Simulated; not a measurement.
## Electronic structure of ClH$_{5}$OSi$_{2}$ in real space

The calculation's input:

```
crystal:
  periodic: [false, false, false]
  atoms:
    - { symbol: Si, position_ang: [0.0, 0.0, 0.0] }
    - { symbol: Cl, position_ang: [0.0, 0.0, 2.13] }
    - { symbol: O, position_ang: [1.5842, 0.0, -0.5594] }
    - { symbol: H, position_ang: [1.9006, -0.9521, -0.6761] }
    - { symbol: H, position_ang: [-0.6877, 1.1914, -0.4862] }
    - { symbol: Si, position_ang: [-1.0456, -1.8115, -0.7393] }
    - { symbol: H, position_ang: [-1.7029, -2.4846, 0.3772] }
    - { symbol: H, position_ang: [-2.0454, -1.4265, -1.7311] }
    - { symbol: H, position_ang: [-0.0777, -2.7173, -1.3511] }
basis:
  gaussian: { orbitals: def2-SVP }
hamiltonian:
  xc: pbe
  dispersion: d4
relax:
  f_tol: 0.02
  max_steps: 40
output:
  orbitals: {}
```

Run with:

```sh
dft run input.yaml --threads 2 --pin off --max-ram 3072MiB --backend cpu --events-out ev --progress --plain --runs-dir out
```

The fields are those of the run's last geometry, not of the input's.

All numbers below come from RKS PBE-D4/def2-SVP.

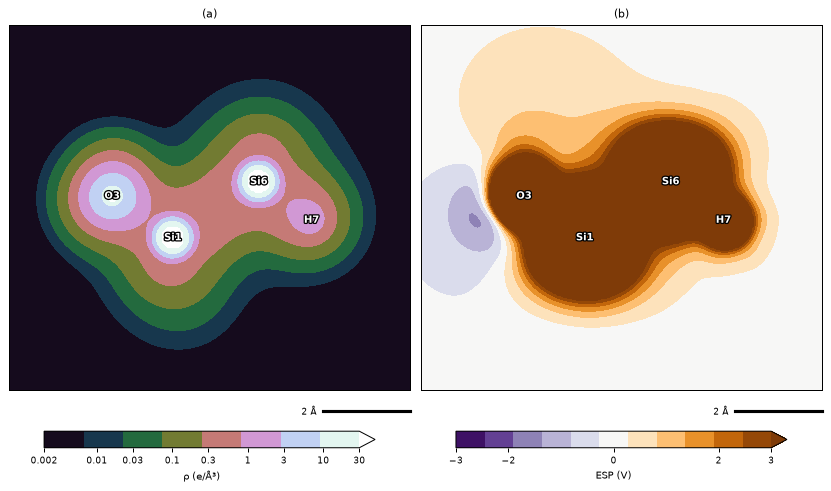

Figure 1. (a) total electron density; (b) molecular electrostatic potential on the plane of atoms Si1, Si6 and H7.

Q: Read the bonding off the picture.

A:
- The plane passes through Si, O and H nuclei.
- Si–O (1.68 Å): ρ at the midpoint is about 1 e/Å³.
- Si–Si (2.35 Å): ρ is about 0.64 e/Å³ halfway.
- Si–H (1.50 Å): ρ is about 0.74 e/Å³ halfway.
- In this plane, outside the dense part of the molecule, the potential is most negative (−1.4 V) near O3.

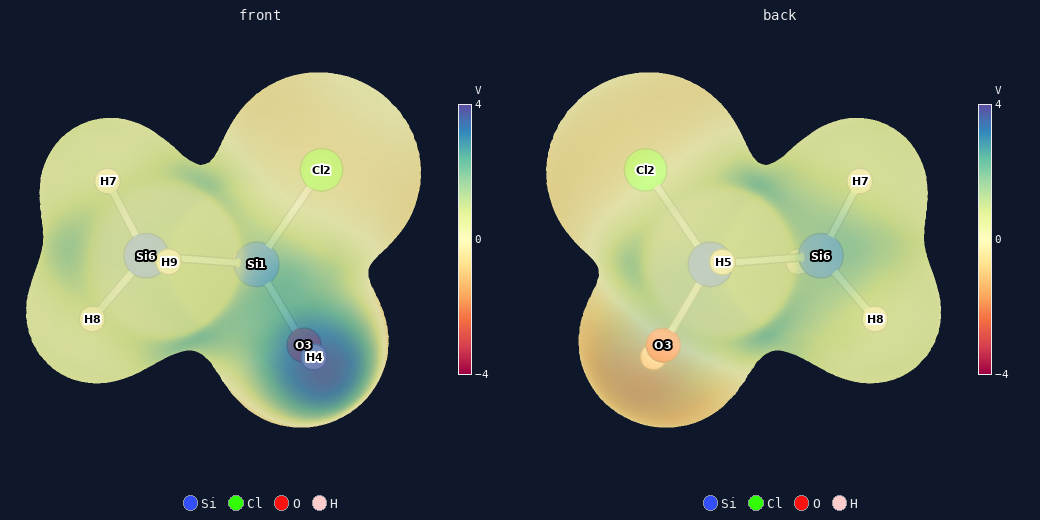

Figure 2. The molecular electrostatic potential painted on the density surface at 0.004 e/bohr³, seen from the front and from behind; the colour scale runs from red (negative) to blue (positive).

Q: Where is the surface potential most negative and most positive?

A: The most negative region (about −1.3 V) lies over O3, the most positive (about +3.5 V) over H4. O3 is a likely acceptor of a hydrogen bond.

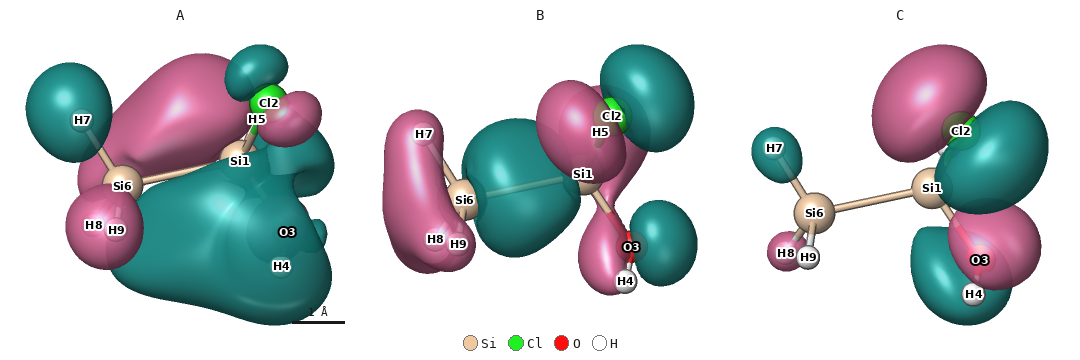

Figure 3. Three frontier orbitals at ±0.08 Å⁻³ᐟ² (teal and pink are the two phases), in no order.

Q: Which picture is the HOMO−1, the HOMO and the LUMO?

A: C is the HOMO−1 (−7.51 eV). By Hirshfeld shares it lies mainly on Cl2 (about 60 %) and O3 (about 30 %). B is the HOMO (−6.73 eV). Its weight (Hirshfeld) is mainly on Cl2 (about 25 %), Si6 (about 25 %), Si1 (about 20 %), O3 (about 15 %) and H5 (about 5 %). A is the LUMO (−1.08 eV). By Hirshfeld shares it lies mainly on Si1 (about 30 %), Si6 (about 25 %), O3 (about 10 %), H4 (about 10 %) and H7 (about 5 %).

Q: What is the HOMO–LUMO gap?

A: 5.65 eV between the orbital energies.

Timing: the PBE-D4/def2-SVP relaxation behind this (9 atoms in its input) took 23 s on 2 threads of Intel Xeon Platinum 8375C (Ice Lake), with a peak memory of 0.15 GiB. The host was shared, and the program was a development build.
